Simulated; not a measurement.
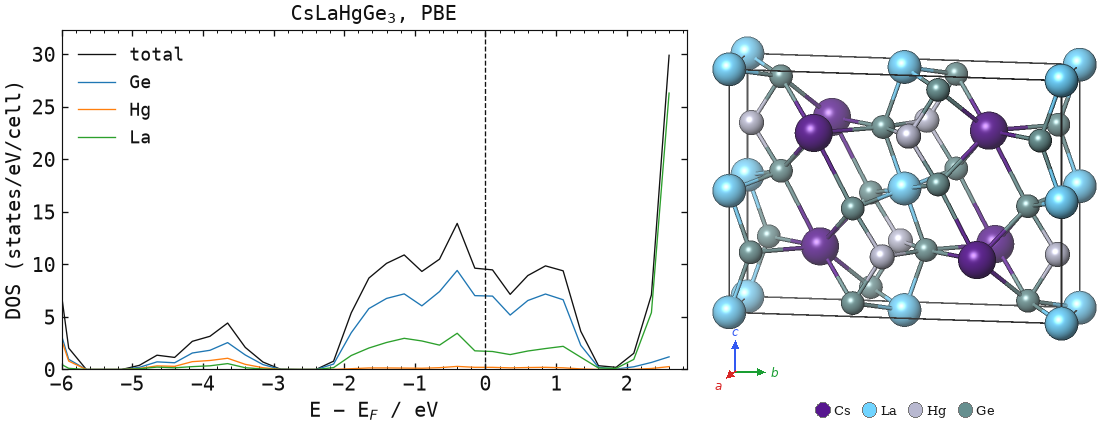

Describe the figure.

Density of states of CsLaHgGe$_{3}$, space group Cmcm, 12 atoms in the cell, beside the structure. Method: DFT with PBE, PAW plane waves, no spin polarisation, 8×8×3 k mesh, 420 eV cutoff, Fermi-Dirac smearing of 0.1 eV. Energies are counted from the Fermi level. The partial curves are projected on Löwdin-orthogonalised atomic shells.

It is a metal. The density of states at the Fermi level is about 9.6 per eV and cell (mean within 0.25 eV), or 0.8 per atom. By projected weight, the states within 0.3 eV of the Fermi level are Ge (75 %) and La (20 %). The tallest peak in the window is at −0.4 eV; by projected weight it is Ge (70 %) and La (25 %).

The structure was built from a prototype or by substitution, so it need not be a known phase. The atoms aren't at rest in this cell (largest force 1.0 eV/Å), so the relaxed material can differ. The cell is at 6 GPa in this functional. Spin-orbit coupling is left out, which matters for Hg.

The run behind this (12 atoms in its input) took 4.3 min of wall time on one thread (processor not recorded). The program was a development build.
